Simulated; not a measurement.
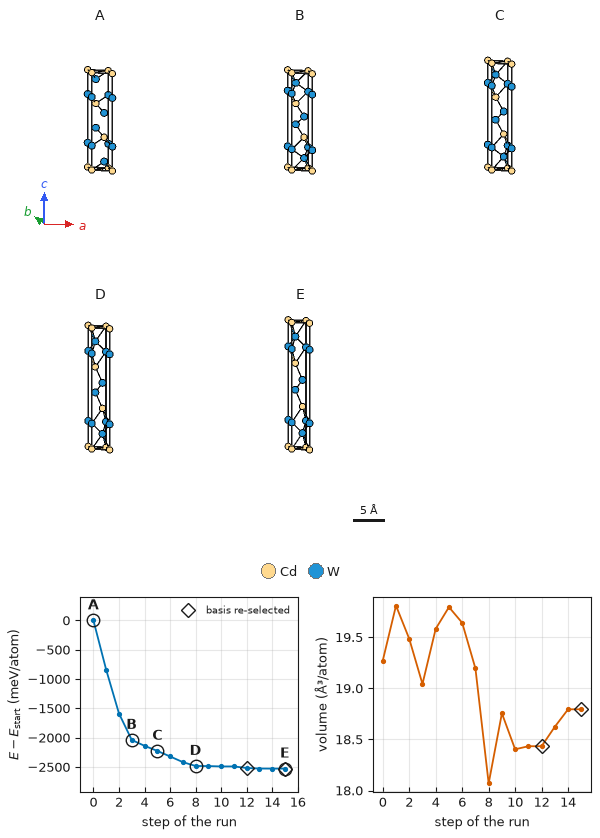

Frames of a relaxation of solid CdW$_{2}$ (built on the cadmium chloride_166 type) (coarse preliminary run), marked on the history of the run. A ball-and-stick model of the conventional cell (3 times the calculation's cell), seen slightly off an axis. Lengths and directions refer to the drawn axes.

Case: cadmium chloride type (R-3m, No. 166).

Level of theory: DFT PBE, scalar-relativistic, plane waves, PAW.

The input:
```yaml
crystal:
  lattice:
    - [1.7679385881, 1.0207198198, 5.3396267975]
    - [-1.7679385881, 1.0207198198, 5.3396267975]
    - [0.0, -2.0414396395, 5.3396267975]
  atoms:
    - { symbol: Cd, position: [0.0, 0.0, 0.0] }
    - { symbol: W, position: [0.75, 0.75, 0.75] }
    - { symbol: W, position: [0.25, 0.25, 0.25] }
basis:
  ecutwfc: 420
kpoints:
  mp_grid: { grid: [6, 6, 6] }
hamiltonian:
  xc: pbe
scf:
  occupations: { method: gaussian, width: 0.1 }
  lower_state_search: "off"
output:
  forces: true
  stress: true
  eigenvalues: true
relax:
  adjacent_minimum: "off"
  f_tol: 0.04
  max_steps: 70
  cell: { stress_tol: 0.4 }
```

Command:
```bash
dft run input.yaml --threads 1 --pin off --max-ram 2560MiB --backend cpu --events-out ev --progress --plain --runs-dir out
```

Q: What happens along the run?

A: Over 13 accepted moves (15 points after the start) the energy falls by 2527 meV per atom. The largest force component goes from 6.8 to 0.02 eV/Å. The pressure goes from 23.43 to 0.03 GPa. The SCF was repeated twice at an unchanged geometry on a basis and grid sized afresh for the cell, which shifted the energy by 26.5 meV per atom at most. The largest moves relative to the cell, 0.84 Å, are those of W2 and W3. W2 goes along +c. Cd stays in place. The volume changes by −2.5 %, with a = b 3.536 → 3.062 Å (−13.4 %), c 16.019 → 20.834 Å (+30.1 %). Among the contacts that change: W2–W3 3.361 → 2.523 Å, Cd1–W2 2.439 → 3.121 Å, W2–W2 3.536 → 3.062 Å, Cd1–Cd1 3.536 → 3.062 Å. New near contacts form: W2–W3 (3.36 → 2.52 Å). Among the angles between lasting bonds that change: Cd1–W3–Cd1 92.9° → 58.7°. The space group stays R-3m (No. 166). Energy changes below include the shifts from bases selected anew. From step 0 to 3: W atoms move most (0.59 Å), volume −1.2 %, energy −2038 meV per atom. From step 3 to 5: W atoms move most (0.04 Å), volume +4.0 %, energy −186 meV per atom. From step 5 to 8: volume −8.7 %, energy −258 meV per atom. From step 8 to 15: W atoms move most (0.02 Å), volume +4.0 %, energy −44.7 meV per atom.

| step | E − E(0), meV/atom | largest force component, eV/Å | pressure, GPa | volume, Å³/atom | note |
| --- | --- | --- | --- | --- | --- |
| 0 | 0.00 | 6.7784 | 23.43 | 19.271 |  |
| 1 | -843.13 | 5.9107 | 0.61 | 19.809 |  |
| 2 | -1587.01 | 5.0863 | -3.95 | 19.485 |  |
| 3 | -2038.07 | 0.4420 | 6.33 | 19.043 |  |
| 4 | -2137.79 | 0.0174 | 1.37 | 19.583 |  |
| 5 | -2224.50 | 0.1315 | -1.72 | 19.795 |  |
| 6 | -2319.43 | 0.6616 | -1.01 | 19.642 |  |
| 7 | -2415.98 | 0.6610 | -4.11 | 19.195 |  |
| 8 | -2482.16 | 0.5589 | 4.89 | 18.070 |  |
| 9 | -2483.29 | 0.1797 | -3.56 | 18.756 |  |
| 10 | -2489.53 | 0.0019 | 0.27 | 18.404 |  |
| 11 | -2489.57 | 0.0052 | -0.01 | 18.434 |  |
| 12 | -2516.05 | 0.0005 | 2.14 | 18.434 | same geometry, new basis |
| 13 | -2525.55 | 0.0500 | 0.84 | 18.624 |  |
| 14 | -2526.72 | 0.0198 | 0.03 | 18.795 |  |
| 15 | -2526.87 | 0.0196 | 0.03 | 18.795 | same geometry, new basis |

Cost: the PBE cell relaxation behind this (3 atoms in its input) needed 62 s of wall time on one thread of Intel Xeon Platinum 8259CL (Skylake/Cascade Lake), with a peak memory of 0.43 GiB. The host was shared, and the program was a development build.
